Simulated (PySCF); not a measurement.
# Frequency calculation of TaHOH

TaHOH, multiplicity 4, computed with UKS-based PBE0, Ta def2-TZVP with ECP60, H def2-TZVP, O def2-TZVP; non-relativistic Hamiltonian with a scalar-relativistic core potential; density fitting (PySCF 2.14.0).

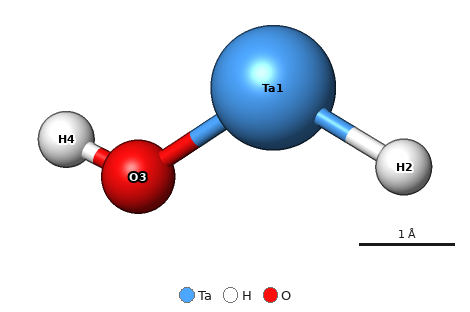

**Figure 1.** The structure as given in the input (ball-and-stick view, seen at a tilt; atoms are numbered from 1 in the order of the input). Sticks mark near contacts. Bond lengths as drawn: H–O 0.96 Å, H–Ta 1.80 Å and O–Ta 1.88 Å.

**Input file**
```python
from pyscf import gto, scf, dft
mol = gto.M(atom='''
Ta     0.123050    -0.001930    -0.102666
H      1.786393    -0.437736     0.433355
O     -1.347959     0.031760     1.074810
H     -2.255996     0.256589     0.843618''',
    basis={'Ta': 'def2-TZVP', 'H': 'def2-TZVP', 'O': 'def2-TZVP'},
    ecp={'Ta': 'def2-TZVP'},
    charge=0, spin=3)
mf = dft.UKS(mol, xc='PBE0')
mf.grids.atom_grid = (75, 302)
aux = {'Ta': 'def2-universal-JKFIT', 'H': 'def2-universal-JKFIT', 'O': 'def2-universal-JKFIT'}
mf = mf.density_fit(auxbasis=aux)
mf.conv_tol = 1e-09
mf.diis_space = 10
mf.max_cycle = 60
mf.verbose = 4
mf.kernel()
```

The script is an equivalent of the set-up of the self-consistent field. The run itself was carried out by a driver, which started from the orbitals of the step before it where there was one and computed the further properties.

Command:
```bash
OMP_NUM_THREADS=2 python axn.py task.json out
```

**The program's output**
```
init E= -133.306479039359
  alpha nocc = 13  HOMO = -0.184548851127644  LUMO = -0.00809184793288825
  beta  nocc = 10  HOMO = -0.295347099451558  LUMO = -0.0648750539174578
  HOMO = -0.184548851128  LUMO = -0.0648750539175  gap/eV = 3.25649
cycle= 1 E= -133.306479039361  delta_E= -2.27e-12  |g|= 5.31e-07  |ddm|= 2.59e-06
  alpha nocc = 13  HOMO = -0.184548882580257  LUMO = -0.00809189652350305
  beta  nocc = 10  HOMO = -0.295347172880927  LUMO = -0.0648750601922679
  HOMO = -0.18454888258  LUMO = -0.0648750601923  gap/eV = 3.25649
Extra cycle  E= -133.306479039363  delta_E= -2.25e-12  |g|= 6.09e-07  |ddm|= 1.98e-06
converged SCF energy = -133.306479039363  <S^2> = 3.7610265  2S+1 = 4.0055095
```

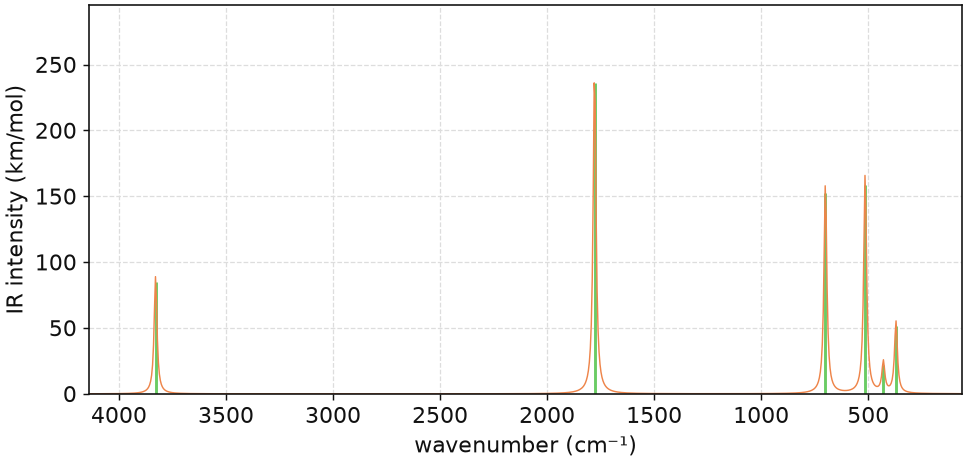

**Figure 2.** Harmonic infrared spectrum, unscaled: sticks (degenerate modes added up, dark ones marked on the axis) with a Lorentzian envelope of 16 cm⁻¹ full width, scaled to the tallest stick. 6 modes from 370 to 3829 cm⁻¹, none imaginary. The strongest line is at 1778 cm⁻¹ (236 km/mol). All modes, in cm⁻¹ (km/mol): 370 (52), 429 (22), 514 (159), 700 (152), 1778 (236), 3829 (85).

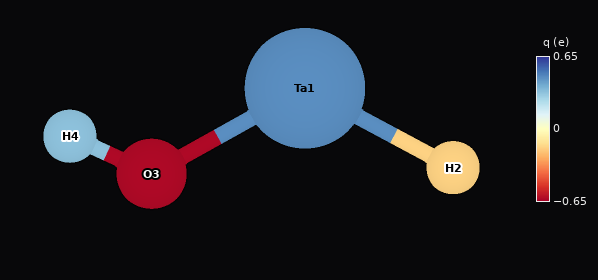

**Figure 3.** Mulliken charges, as the colour of each atom (ball-and-stick view, seen on its broad side; atoms are numbered from 1 in the order of the input). By element: Ta +0.46, H −0.16 to +0.33 and O −0.62 e.

**Results in brief**

```json
{"quantity": "outcome", "value": "converged"}
{"quantity": "total energy", "value": "−133.306479 hartree"}
{"quantity": "⟨S²⟩", "value": "3.761"}
{"quantity": "zero-point energy", "value": "0.017363 hartree"}
{"quantity": "dipole moment", "value": "2.32 D"}
{"quantity": "wavenumbers, lowest and highest", "value": "370 and 3829 cm⁻¹"}
{"quantity": "hardware", "value": "2 threads of Arm Neoverse V2, 24 GiB of memory available, shared host"}
{"quantity": "wall time", "value": "67 s (CPU time 2 min)"}
{"quantity": "peak memory", "value": "0.97 GiB"}
```
